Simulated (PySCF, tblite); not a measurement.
# C6H10GeOS: geometry, infrared bands and NMR shifts

Wanted: the infrared bands and NMR shifts of C6H10GeOS (`C#C[C@@H]1CC[C@@H]([O][GeH3])S1`), by calculation.

Programs: tblite 0.8.0 and PySCF 2.14.0, with density-fitted response routines of our own. Each step states its level of theory. These are calculated values for one molecule in the gas phase, unless marked as measured. Atoms count from 0, in the outputs and in this text.

## 1. The molecule as given

19 atoms, charge 0, multiplicity 1; geometry from: force field or distance geometry start.

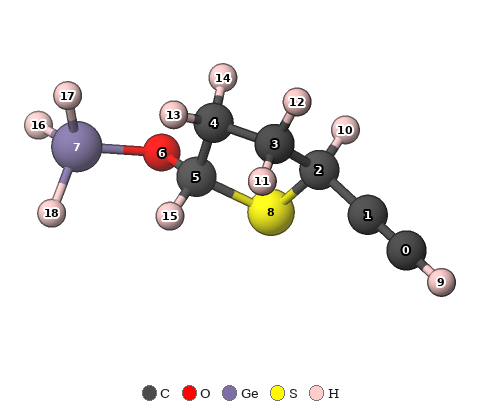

As it starts; carbon dark grey, oxygen red, germanium purple, sulfur yellow, hydrogen pink, atoms numbered.

## 2. Optimising the geometry with GFN2-xTB

The job: settings as JSON, then the geometry in Å.

```
{"job": {"kind": "relax", "xc": "GFN2-xTB", "basis": "xTB"}, "charge": 0, "multiplicity": 1}
C     -4.128000     0.850000     0.072400
C     -3.092000     0.282200    -0.082600
C     -1.800800    -0.426700    -0.247200
C     -0.994700    -0.416100     1.024700
C      0.449700    -0.626900     0.631800
C      0.706600     0.286800    -0.576000
O      1.730900    -0.230300    -1.401400
Ge     3.345000     0.259200    -0.735600
S     -0.821700     0.387800    -1.545300
H     -5.061900     1.356700     0.206000
H     -2.013700    -1.471100    -0.568000
H     -1.089800     0.549500     1.563700
H     -1.331700    -1.235000     1.725000
H      1.134600    -0.378400     1.465200
H      0.603500    -1.680000     0.337700
H      0.924300     1.326500    -0.214500
H      4.451500    -0.215100    -1.707500
H      3.567000    -0.410800     0.643900
H      3.411300     1.800700    -0.599800
```

Launch:

```
> OMP_NUM_THREADS=1 python probes_run.py task.json out
```

This one command runs all jobs of the session in turn.

Output:

```text
step      E/eV     max force
  0    -738.01531    1.904
  1    -738.08577    3.803
  2    -738.17976    1.311
  3    -738.22246    0.592
  4    -738.24786    0.283
  5    -738.25797    0.268
  6    -738.26466    0.249
  7    -738.27018    0.216
  8    -738.27750    0.232
  9    -738.28474    0.261
 10    -738.29075    0.165
 11    -738.29556    0.161
 12    -738.30032    0.191
 13    -738.30613    0.234
 14    -738.31275    0.225
 15    -738.31878    0.159
 16    -738.32349    0.150
 17    -738.32697    0.143
 18    -738.32942    0.104
 19    -738.33126    0.113
 20    -738.33313    0.126
 21    -738.33542    0.134
 22    -738.33796    0.133
 23    -738.34024    0.100
 24    -738.34192    0.105
 25    -738.34318    0.109
 26    -738.34415    0.098
 27    -738.34480    0.077
 28    -738.34532    0.084
 29    -738.34591    0.080
 30    -738.34660    0.108
 31    -738.34722    0.083
 32    -738.34763    0.055
 33    -738.34795    0.059
 34    -738.34828    0.068
 35    -738.34865    0.077
 36    -738.34899    0.051
 37    -738.34930    0.066
 38    -738.34966    0.068
 39    -738.35011    0.075
 40    -738.35063    0.078
 41    -738.35116    0.060
 42    -738.35172    0.083
 43    -738.35243    0.098
 44    -738.35321    0.082
 45    -738.35384    0.054
 46    -738.35425    0.043
 47    -738.35459    0.045
 48    -738.35497    0.061
 49    -738.35534    0.053
 50    -738.35557    0.029
 51    -738.35568    0.030
 52    -738.35578    0.028
 53    -738.35590    0.032
 54    -738.35601    0.025
 55    -738.35610    0.020
 56    -738.35618    0.023
 57    -738.35627    0.028
 58    -738.35638    0.031
 59    -738.35651    0.036
 60    -738.35663    0.025
 61    -738.35674    0.021
 62    -738.35683    0.021
 63    -738.35692    0.027
 64    -738.35700    0.025
 65    -738.35709    0.026
 66    -738.35718    0.029
 67    -738.35730    0.036
 68    -738.35747    0.048
 69    -738.35769    0.050
 70    -738.35794    0.038
 71    -738.35816    0.035
 72    -738.35833    0.032
 73    -738.35848    0.030
 74    -738.35862    0.027
 75    -738.35876    0.023
 76    -738.35887    0.023
 77    -738.35897    0.029
 78    -738.35908    0.024
 79    -738.35919    0.023
 80    -738.35928    0.021
 81    -738.35935    0.019
 82    -738.35944    0.019
 83    -738.35955    0.022
 84    -738.35968    0.022
 85    -738.35981    0.017
 86    -738.35989    0.017
 87    -738.35995    0.016
 88    -738.35999    0.014
 89    -738.36004    0.016
 90    -738.36009    0.015
 91    -738.36013    0.012
 92    -738.36016    0.009
```

Hardware: 1 thread of Arm Neoverse N1, shared host.

Step by step: (not every step is listed)

```tsv
step	energy from step 0 (eV)	largest force (eV/Å)
0	0.0000	1.9040
1	-0.0705	3.8027
2	-0.1644	1.3115
3	-0.2071	0.5922
4	-0.2325	0.2832
5	-0.2427	0.2681
6	-0.2494	0.2493
7	-0.2549	0.2156
8	-0.2622	0.2325
15	-0.3035	0.1589
22	-0.3226	0.1328
29	-0.3306	0.0797
36	-0.3337	0.0509
43	-0.3371	0.0976
50	-0.3403	0.0294
57	-0.3410	0.0277
64	-0.3417	0.0248
71	-0.3428	0.0346
78	-0.3438	0.0238
85	-0.3445	0.0167
87	-0.3446	0.0156
88	-0.3447	0.0144
89	-0.3447	0.0162
90	-0.3448	0.0148
91	-0.3448	0.0117
92	-0.3448	0.0090
```

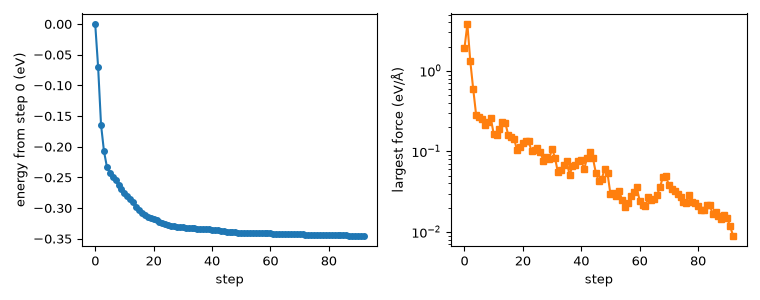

Energy and force, step by step.

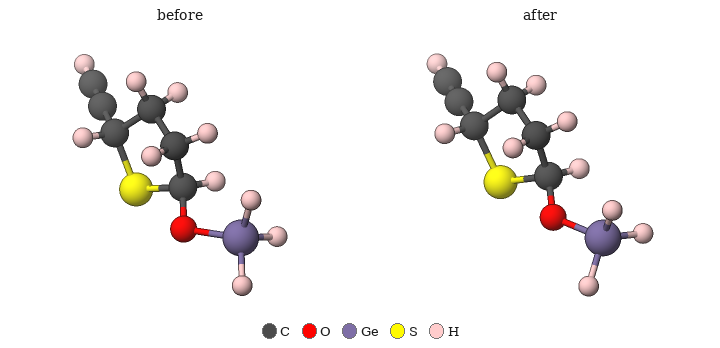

Before and after, at one scale.

Close pairs (by a distance rule), those that changed most:

```tsv
bond	before (Å)	after (Å)	change (Å)
O6–Ge7	1.813	1.750	-0.063
Ge7–H16	1.547	1.485	-0.062
Ge7–H18	1.549	1.503	-0.046
Ge7–H17	1.550	1.506	-0.043
C1–C2	1.482	1.440	-0.042
C2–S8	1.819	1.858	+0.040
C3–H12	1.129	1.091	-0.038
C5–S8	1.813	1.840	+0.028
```

The end geometry stands in the next job.

## 3. Infrared spectrum with GFN2-xTB

The job: settings as JSON, then the geometry in Å.

```
{"job": {"kind": "ir", "xc": "GFN2-xTB", "basis": "xTB"}, "charge": 0, "multiplicity": 1}
C     -4.191229     0.745747    -0.076863
C     -3.132771     0.191418    -0.152501
C     -1.838949    -0.436346    -0.227780
C     -1.074097    -0.377857     1.094508
C      0.390775    -0.592707     0.755563
C      0.739072     0.364920    -0.380579
O      1.813522    -0.059261    -1.146266
Ge     3.509795     0.239896    -0.836434
S     -0.753915     0.442531    -1.453703
H     -5.127006     1.215251    -0.015966
H     -1.942292    -1.465515    -0.585223
H     -1.212756     0.607152     1.546481
H     -1.448526    -1.133774     1.786087
H      1.046938    -0.412317     1.610152
H      0.555418    -1.611455     0.395873
H      0.896634     1.383704     0.000352
H      4.092201    -0.197867    -2.130162
H      3.968186    -0.592149     0.332619
H      3.699195     1.697881    -0.523619
```

Output:

```text
mode    cm-1     km/mol
  1       7.5      0.57
  2      26.2      0.58
  3      96.0      0.11
  4     115.9      0.09
  5     128.3      0.14
  6     153.9      0.57
  7     226.8      6.68
  8     247.2      0.41
  9     351.7      2.74
 10     407.5      5.94
 11     431.7      3.70
 12     461.1      2.27
 13     494.4     15.81
 14     565.3     79.44
 15     588.3     81.88
 16     613.9     74.55
 17     621.1     81.17
 18     661.0     21.70
 19     695.3     11.82
 20     714.6     23.59
 21     744.5    287.64
 22     786.9    182.83
 23     828.2    162.63
 24     885.0      8.47
 25     919.4     20.61
 26     995.4     38.91
 27    1038.1      1.83
 28    1050.9      9.01
 29    1088.0    104.01
 30    1111.6     92.01
 31    1117.3     22.59
 32    1158.5      7.44
 33    1193.0      6.47
 34    1233.4     20.51
 35    1248.9      1.30
 36    1285.1      3.11
 37    1320.0      4.67
 38    1327.8     19.03
 39    1468.7      1.28
 40    1478.9      1.43
 41    1923.6    130.53
 42    1985.2    471.02
 43    2121.0    326.49
 44    2283.2      5.00
 45    2842.7     43.32
 46    2916.3     12.24
 47    2963.4     37.81
 48    2974.4      8.77
 49    2985.0     49.24
 50    2992.5     25.06
 51    3399.4      7.80
```

Hardware: 1 thread of Arm Neoverse N1, shared host.

Which atoms move in the most intense modes:

```tsv
cm⁻¹	km/mol	atoms
744	287.6	H16 41 %, H18 34 %, H17 17 %
787	182.8	H16 56 %, H17 24 %, H18 18 %
828	162.6	H17 51 %, H18 43 %
1088	104.0	C5 25 %, O6 19 %, C2 14 %
1112	92.0	C5 38 %, H14 13 %, C4 12 %, O6 12 %
1924	130.5	H17 65 %, H18 30 %
1985	471.0	H18 65 %, H17 32 %
2121	326.5	H16 93 %
```

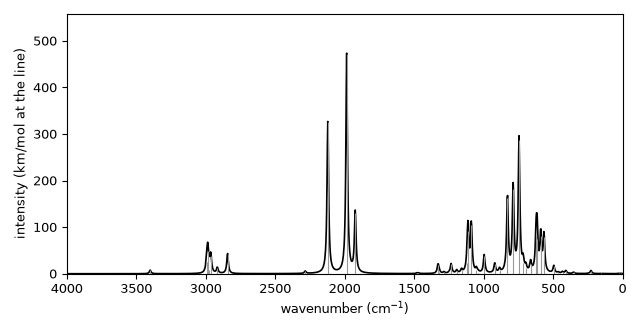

The infrared spectrum from these modes, unscaled. Lines are broadened to a width of 14 cm⁻¹ (Lorentzian).

## 4. Nuclear shieldings: PBE0/pcSseg-1

Settings changed since step 3:

```diff
@@ -1,2 +1,2 @@
-{"job": {"kind": "ir", "xc": "GFN2-xTB", "basis": "xTB"}, "charge": 0, "multiplicity": 1}
+{"job": {"kind": "nmr", "xc": "PBE0", "basis": "pcSseg-1"}, "charge": 0, "multiplicity": 1}
 C     -4.191229     0.745747    -0.076863
```

Level: GIAO PBE0/pcSseg-1 NMR shielding, non-relativistic, gas phase.

Output:

```text
coarse grid: 74712 points
cycle   1  E = -2783.8085791345  dE =  6.616e-01  |g| = 1.128e+00  |ddm| = 4.333e+00
cycle   2  E = -2783.6092055077  dE =  1.994e-01  |g| = 1.510e+00  |ddm| = 1.894e+00
cycle   3  E = -2783.9435417158  dE = -3.343e-01  |g| = 2.962e-01  |ddm| = 1.350e+00
cycle   4  E = -2783.9589014860  dE = -1.536e-02  |g| = 7.485e-02  |ddm| = 2.849e-01
cycle   5  E = -2783.9595465052  dE = -6.450e-04  |g| = 3.232e-02  |ddm| = 8.152e-02
cycle   6  E = -2783.9597773962  dE = -2.309e-04  |g| = 1.066e-02  |ddm| = 3.101e-02
cycle   7  E = -2783.9598026999  dE = -2.530e-05  |g| = 2.363e-03  |ddm| = 8.831e-03
cycle   8  E = -2783.9598040752  dE = -1.375e-06  |g| = 5.791e-04  |ddm| = 2.730e-03
final grid: 156960 points
cycle   9  E = -2783.9598929184  dE = -1.455e-11  |g| = 7.991e-04  |ddm| = 3.684e-03
cycle  10  E = -2783.9598927501  dE =  1.683e-07  |g| = 1.170e-03  |ddm| = 2.033e-03
cycle  11  E = -2783.9598930594  dE = -3.093e-07  |g| = 1.002e-04  |ddm| = 1.184e-03
cycle  12  E = -2783.9598930617  dE = -2.280e-09  |g| = 2.322e-05  |ddm| = 8.508e-05
cycle  13  E = -2783.9598930618  dE = -1.373e-10  |g| = 7.009e-06  |ddm| = 2.914e-05
converged SCF energy = -2783.9598930618

GIAO shielding tensors (ppm)
atom      isotropic    diamagn.    paramagn.     s11        s22        s33       span
  0 C      107.514     257.921    -150.407     41.721     43.986    236.834    195.112
  1 C       98.451     256.267    -157.816     -4.105     -2.535    301.992    306.097
  2 C      144.866     248.884    -104.018    109.165    160.795    164.639     55.474
  3 C      147.215     247.724    -100.509    115.826    155.088    170.731     54.905
  4 C      142.627     250.386    -107.758    114.763    148.846    164.272     49.509
  5 C       91.893     247.033    -155.139     43.530     99.191    132.959     89.429
  6 O      298.284     402.630    -104.346    250.201    300.255    344.396     94.196
  7 Ge    1410.951    2755.485   -1344.534   1291.658   1307.632   1633.562    341.904
  8 S      372.321    1055.393    -683.072    183.192    280.320    653.451    470.260
  9 H       29.890      34.164      -4.274     24.850     24.920     39.901     15.051
 10 H       27.240      28.132      -0.892     22.191     26.714     32.816     10.625
 11 H       29.852      30.280      -0.428     25.561     29.085     34.911      9.350
 12 H       29.449      29.285       0.163     24.485     27.591     36.270     11.785
 13 H       29.505      31.722      -2.217     24.523     29.055     34.937     10.415
 14 H       29.921      31.776      -1.855     25.952     29.667     34.144      8.191
 15 H       25.807      32.086      -6.279     20.784     27.031     29.606      8.822
 16 H       27.052      28.089      -1.037     19.685     22.849     38.621     18.936
 17 H       26.819      28.264      -1.445     19.522     23.517     37.419     17.897
 18 H       26.893      28.234      -1.341     20.280     22.975     37.423     17.142
```

It took 88 s on 1 thread of Arm Neoverse N1, shared host; peak memory 1.1 GiB.

The references, computed at this level on geometries of the same kind, shield at (ppm): ¹H TMS 31.72, ¹³C TMS 186.9, ¹⁷O H2O 336.1, ³³S CS2 504, ⁷³Ge GeMe4 1331. Their shielding less the atom's gives the shift. The references are single molecules in the gas phase, so shifts against H2O, NH3, PH3, H3PO4 or CFCl3 are not on the usual liquid scales and can be off by tens of ppm. Atoms listed in one row are averaged.

```tsv
atoms	environment	σ (ppm)	δ (ppm)
C5	sp3 CH bonded to O and S	91.9	95.0
C1	alkyne carbon	98.5	88.5
C0	terminal alkyne carbon	107.5	79.4
C4	sp3 CH2 in a ring	142.6	44.3
C2	propargylic sp3 CH bonded to S	144.9	42.1
C3	sp3 CH2 in a ring	147.2	39.7
H15	hydrogen on an sp3 CH bonded to O and S	25.81	5.91
H16, H17, H18	hydrogen on a germanium bonded to O	26.92	4.80
H10	hydrogen on a propargylic sp3 CH bonded to S	27.24	4.48
H12	hydrogen on an sp3 CH2 in a ring	29.45	2.27
H13	hydrogen on an sp3 CH2 in a ring	29.51	2.21
H11	hydrogen on an sp3 CH2 in a ring	29.85	1.86
H9	hydrogen on a terminal alkyne carbon	29.89	1.83
H14	hydrogen on an sp3 CH2 in a ring	29.92	1.80
O6	oxygen bonded to C, Ge	298.3	37.8
Ge7	germanium bonded to O, 3 H	1411	-80
S8	sulfide sulfur	372	131
```

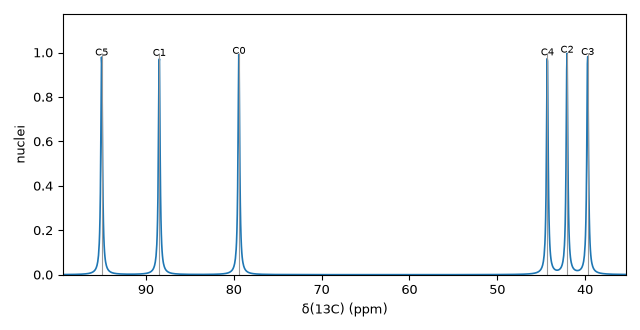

¹³C lines at the computed shifts, without couplings. Lines are broadened to a width of 0.22 ppm (Lorentzian).

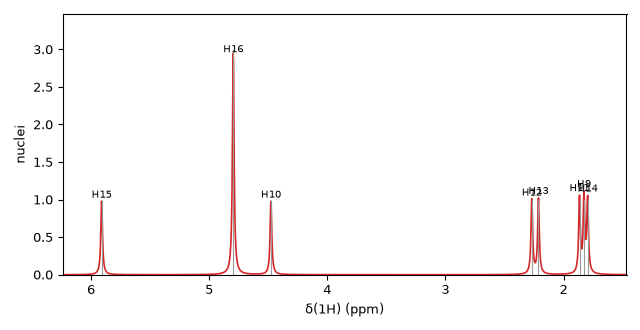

¹H lines at the computed shifts, without couplings. Lines are broadened to a width of 0.02 ppm (Lorentzian).

Charges from the same density, by scheme (e):

```tsv
atoms	Mulliken	IAO	Hirshfeld	ESP fit
C0	-0.39	-0.24	-0.12	-0.44
C1	0.39	-0.03	-0.05	0.03
C2	-0.44	-0.19	-0.01	0.03
C3	-0.13	-0.25	-0.06	-0.34
C4	-0.18	-0.28	-0.08	-0.26
C5	-0.02	0.03	0.04	0.25
O6	-0.69	-0.61	-0.24	-0.44
Ge7	0.53	0.74	0.40	0.52
S8	0.12	0.05	-0.02	-0.20
```

IAO charges:

C0 -0.24; C1 -0.03; C2 -0.19; C3 -0.25; C4 -0.28; C5 0.03; O6 -0.61; Ge7 0.74; S8 0.05; H9 0.20; H10 0.17; H11 0.15; H12 0.15; H13 0.14; H14 0.15; H15 0.12; H16 -0.08; H17 -0.11; H18 -0.11

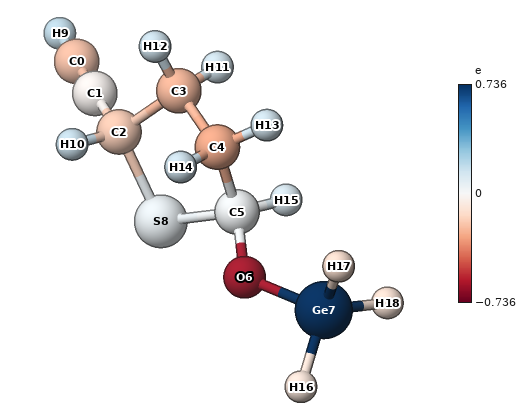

IAO charges, as colours on the atoms.

Mayer bond orders: C0–C1 2.47, C1–C2 0.96, C2–C3 0.96, C3–C4 1.05, C4–C5 0.99, C5–O6 0.90, O6–Ge7 0.80, C5–S8 1.01, S8–C2 1.04.

Ring of atoms C2, C3, C4, C5, S8: NICS(0) -8.4, NICS(1) -4.4, NICS(1)zz -1.5 ppm (means of both faces).

## 5. Outcome

| quantity | value |
| --- | --- |
| strongest single infrared mode (GFN2-xTB) | 1985 cm⁻¹, 471 km/mol |
| zero-point energy (GFN2-xTB) | 84.7 kcal/mol |
| ¹³C shifts against TMS (PBE0/pcSseg-1) | 95.0, 88.5, 79.4, 44.3, 42.1, 39.7 ppm |
| ¹H shifts against TMS (PBE0/pcSseg-1, means over atoms taken as alike) | 5.91, 4.80, 4.48, 2.27, 2.21, 1.86, 1.83, 1.80 ppm |
| ¹⁷O shifts against H2O (PBE0/pcSseg-1) | 37.8 ppm |
| ⁷³Ge shifts against GeMe4 (PBE0/pcSseg-1) | -80 ppm |
| ³³S shifts against CS2 (PBE0/pcSseg-1) | 131 ppm |

What this shows: The optimisation took 92 steps and gained 0.345 eV; among the close pairs (by a distance rule), O6–Ge7 changed most, from 1.813 to 1.750 Å. All 51 modes are real, so the xTB geometry is a minimum. The strongest single mode, at 1985 cm⁻¹, moves mainly H18. Unscaled tight-binding wavenumbers are off by several per cent, some by more. Its intensities can rank the bands wrongly. C5 (sp3 CH bonded to O and S) lies farthest downfield among carbon, at 95.0 ppm; deshielded by the electronegative neighbour. H15 (hydrogen on an sp3 CH bonded to O and S) lies farthest downfield among hydrogen, at 5.91 ppm; its carbon carries O, an electronegative neighbour. At PBE0/pcSseg-1: The widest tensor belongs to S8: span 470 ppm, with a paramagnetic part of -683 ppm. Spin-orbit coupling is left out, which matters for shieldings and couplings at and beside the heavy atoms.
